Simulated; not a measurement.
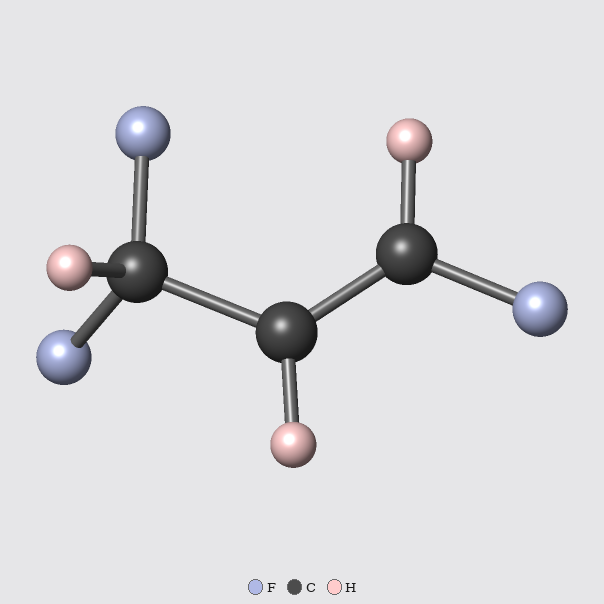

Figure made from data computed with an electronic-structure code.

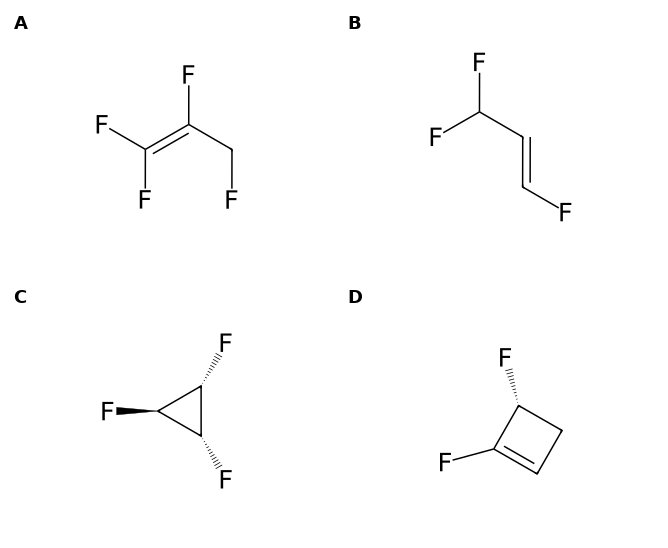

**Which structural formula matches the 3D model?**

B, `F/C=C/C(F)F`.

Cost: 4 timed runs behind this (inputs of 9 to 10 atoms) took 6.5 to 17 s of wall time each, on 4 threads of Arm Neoverse V1 or Arm Neoverse V2. The hosts were shared, and the program was a development build.
